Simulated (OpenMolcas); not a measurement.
Run report: Ag²⁺ complex, multiconfigurational calculation

Ag²⁺ with 6 ligands (Cl; octahedron, 2.621 Å), embedded in NaCl by model potentials and point charges, whose field is part of the energies. Computed at this level: state-averaged SS-CASPT2, IPEA shift 0.25, imaginary shift 0.1 hartree, closed shells 4s 4p of the metal and the valence shells of the ligands correlated, active space 9 electrons in the shell 4d, basis ANO-RCC-VDZP on the metal and ANO-RCC-VDZP on the ligands, DKH2 scalar Hamiltonian, spin-orbit coupling by RASSI with atomic mean-field integrals (OpenMolcas).

**Log (extracts)**
```
--- CASPT2 ---
Orbital specifications:
      -----------------------

      Symmetry species                           1   2
                                                ag  au
      Frozen orbitals                           23  21
      Inactive orbitals                         13  15
      Active orbitals                            5   0
      Secondary orbitals                        46  52
      Deleted orbitals                           0   0
      Number of basis functions                 87  88
Type of calculation                        SS-CASPT2
      Fock operator                              state-specific
      IPEA shift                                 0.25
      Real shift                                 0.00
      Imaginary shift                            0.10
      The input orbitals will be transformed to quasi-canonical
Reference energy:       -8079.7024944484
      E2 (Non-variational):      -1.3191617436
      Shift correction:          -0.0019261613
      E2 (Variational):          -1.3210879050
      Total energy:           -8081.0235823533
      Residual norm:              0.0000001734
      Reference weight:           0.68028
      Contributions to the CASPT2 correlation energy
      Active & Virtual Only:         -0.1696594310
      One Inactive Excited:          -0.2314031591
      Two Inactive Excited:          -0.9180991536
Reference energy:       -8079.7024944483
      E2 (Non-variational):      -1.3191953247
      Shift correction:          -0.0019281025
      E2 (Variational):          -1.3211234272
      Total energy:           -8081.0236178755
      Residual norm:              0.0000001993
      Reference weight:           0.68023
      Contributions to the CASPT2 correlation energy
      Active & Virtual Only:         -0.1696931747
      One Inactive Excited:          -0.2314017443
      Two Inactive Excited:          -0.9181004057
::    CASPT2 Root  1     Total energy:  -8081.02358235
::    CASPT2 Root  2     Total energy:  -8081.02361788
::    CASPT2 Root  3     Total energy:  -8080.96084785
::    CASPT2 Root  4     Total energy:  -8080.96044360
::    CASPT2 Root  5     Total energy:  -8080.96084879
```

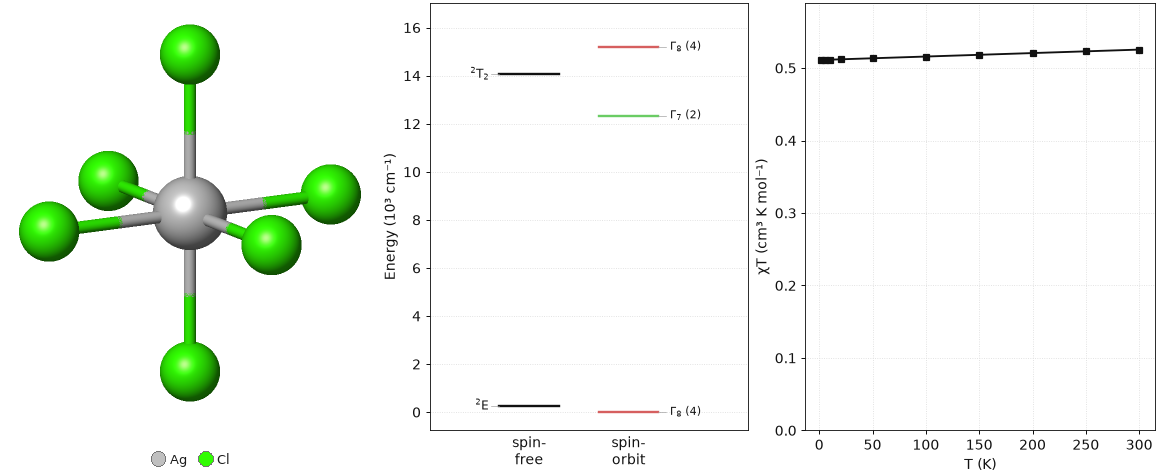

**Figure 1.** Ag²⁺ (4d⁹) as a dopant in NaCl, a cluster with its 6 nearest Cl⁻ at 2.621 Å (octahedron) embedded in model potentials and point charges; the geometry was set, not optimised, and its levels and susceptibility. Labels give the representation in O, Td, D4 or D3 as the site allows (double group for half-integer spin) where it could be assigned and, in brackets, the degeneracy; spin-free states, where drawn, share the zero of the spin-orbit levels. Powder susceptibility by Van Vleck's formula. The ground level is Γ₈, 4-fold degenerate, 100 % from states of spin multiplicity 2. The next level lies at 12,300 cm⁻¹ (Γ₇). The lowest spin-free state is ²E; of the same spin there follows at 13,800 cm⁻¹ (²T₂) above it. A ligand-field fit to the spin-free states gives |10Dq| = 13,800 cm⁻¹. χT is 0.511 cm³ K mol⁻¹ at 2 K and 0.525 at 300 K, an effective moment of 2.05 μB.

**Input file**
```
&GATEWAY
Basis set
Ag.ANO-RCC-VDZP.
Ag1 0.0 0.0 0.0 Angstrom
End of basis
Basis set
Cl.ANO-RCC-VDZP.
L1 2.621000 0.000000 0.000000 Angstrom
L2 0.000000 2.621000 0.000000 Angstrom
L3 0.000000 0.000000 2.621000 Angstrom
End of basis
Basis set
Na.EMB-AIMP.Barandiaran.6s3p.1s1p.ECP.NaCl.
PseudoCharge
* 3 symmetry-unique lattice sites within 7.6 angstrom
End of basis
Basis set
Na.EMB-AIMP.Barandiaran.0s.0s.ECP.NaCl.
PseudoCharge
* 18 symmetry-unique lattice sites within 7.6 angstrom
End of basis
Basis set
Cl.EMB-AIMP.Barandiaran.0s.0s.ECP.NaCl.
PseudoCharge
* 16 symmetry-unique lattice sites within 7.6 angstrom
End of basis
Symmetry
XYZ
AngMom=0.0 0.0 0.0
AMFI
RICD
XField
1058 Angstrom 0
* Evjen-weighted lattice charges
&SEWARD
&RASSCF
FileOrb=start.orb
Symmetry=1
Spin=2
nActEl=9 0 0
Inactive=36 36
Ras2=5 0
CIRoot=5 5 1
SDav=5
CIMx=300
Iter=150 100
PrWF=0.3
OrbListing=Nothing
MaxOrb=0
LevShft=1.0
>>> COPY $Project.JobIph JOB001
&RASSI
NrOfJobIphs=1 5
1 2 3 4 5
IphNames
JOB001
EJob
SpinOrbit
DIPRint=1.0
SOCoupling=1000.0
Subsets=2
Property=9
'ANGMOM' 1 'ANGMOM' 2 'ANGMOM' 3 'MLTPL  1' 1 'MLTPL  1' 2 'MLTPL  1' 3
'AMFI' 1 'AMFI' 2 'AMFI' 3
SOProperty=3
'ANGMOM' 1 'ANGMOM' 2 'ANGMOM' 3
>>> COPY JOB001 $Project.JobIph
&CASPT2
Multistate=5 1 2 3 4 5
NoMult
Frozen=23 21
IPEA=0.25
Imaginary=0.1
MaxIter=60
WThr=0.0 0.3 0.05
PrWF=0.5
NoMix
```

The file start.orb holds starting orbitals from an earlier step. A driver script formed the levels outside the program, from RASSI's spin-orbit matrix and the CASPT2 energies (for multi-state variants, the effective Hamiltonian), averaged over the components of each term or state. The log and the time are those of the CASPT2 step.

Launched with:
```bash
OMP_NUM_THREADS=1 MOLCAS_MEM=2457 MOLCAS_PROJECT=a pymolcas a.inp > a.log  # once for each step of the input, in one work folder
```

**Summary**

- outcome: converged
- energy of the lowest spin-free term: −8081.02360 hartree
- energy of the lowest spin-orbit level: −8081.02481 hartree
- CASPT2 correlation energy: −1.3211 hartree
- largest spread among components of a term: 88.9 cm⁻¹
- lowest reference weight: 0.680
- hardware: 1 thread of Arm Neoverse V1, 24 GiB of memory available, shared host
- wall time: 22 s
- peak memory: 0.38 GiB

**Notes**

The components of ²T2, which symmetry makes degenerate, are split by 89 cm⁻¹ in CASPT2. This is an artefact; the levels of such states rest on averages and are uncertain by about as much. Caveats: orbital doublet at a regular site, Jahn-Teller distortion not allowed for; the geometry is set by hand, with no relaxation.
